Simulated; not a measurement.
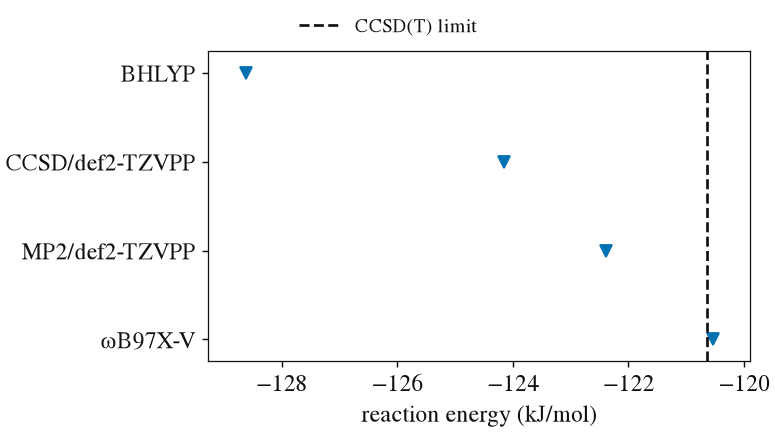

Electronic reaction energy of CH₆BFOSi (BC[SiH](O)F) + GeH₃OF ([OH][GeH2][F]) → BGeH₄OF (B[O][GeH2][F]) + CH₅FOSi (C[SiH](O)F) (SMILES in brackets) at several levels (functionals in def2-TZVPP unless a basis is named), isolated molecules at PBE0-D4 triple-zeta geometries, minima by their frequencies, no zero-point or thermal terms. The line is frozen-core CCSD(T) at the basis limit (MP2 extrapolated from triple and quadruple zeta, plus CCSD(T) less MP2 in a smaller set). No dispersion term is added to BHLYP. The distance of CCSD/def2-TZVPP and MP2/def2-TZVPP to the limit includes basis error.

> Which level comes closest to the line (CCSD(T) limit), and which misses most?

Closest ωB97X-V (−120.5 kJ/mol), against −120.6 kJ/mol; farthest BHLYP (−128.6 kJ/mol).

> What range do the values span, the line included?

From −128.6 kJ/mol (BHLYP) to −120.5 kJ/mol (ωB97X-V).

Known limits of this run: no scalar relativity up to krypton; outer-core shells are correlated without core-valence functions, which makes the correlated values less sure; one conformer of each flexible molecule.
